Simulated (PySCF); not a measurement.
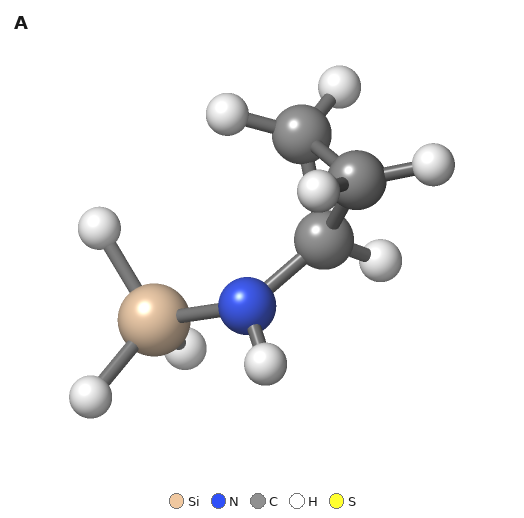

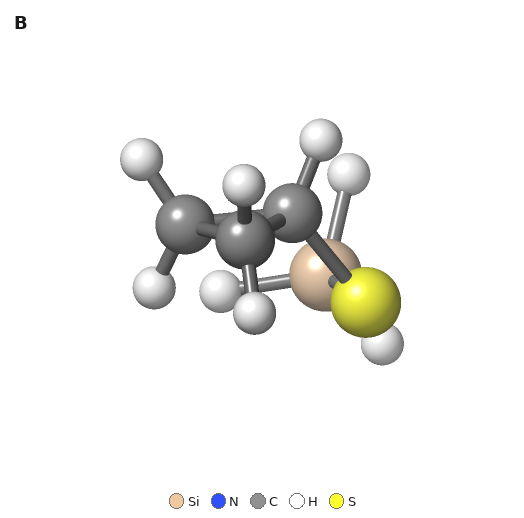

Two related species, optimised with PBE0-D3(BJ)/def2-SVP; properties computed with PySCF 2.14.0. Both: charge 0, singlet.

Question: What are A and B?

Answer: A is C3H9NSi ([SiH3]NC1CC1), B is C3H8SSi ([SiH3]SC1CC1).

Compare them. With PBE0/6-31G*: dipole moment (D), HOMO–LUMO gap (eV), HOMO energy (Kohn–Sham orbital) (eV), shielding of Si (ppm), Hirshfeld charge of Si (e), IAO charge of Si (e). With PBE0-D3(BJ)/def2-SVP: mean Si–H length (Å).

```tsv
quantity	A	B
dipole moment (D)	1.10	1.74
HOMO–LUMO gap (eV)	7.73	7.26
HOMO energy (Kohn–Sham orbital) (eV)	−6.58	−6.80
shielding of Si (ppm)	448.5	440.5
Hirshfeld charge of Si (e)	0.31	0.26
IAO charge of Si (e)	0.71	0.50
mean Si–H length (Å)	1.497	1.494
```

Each is one conformer, and no frequency run is at hand to confirm it as a minimum.

Run times: 4 timed runs behind this (inputs of 13 to 14 atoms) needed 8.4 to 76 s of wall time each, on one thread of Arm Neoverse V1 or Arm Neoverse V2. The hosts were shared, so the times are rough.
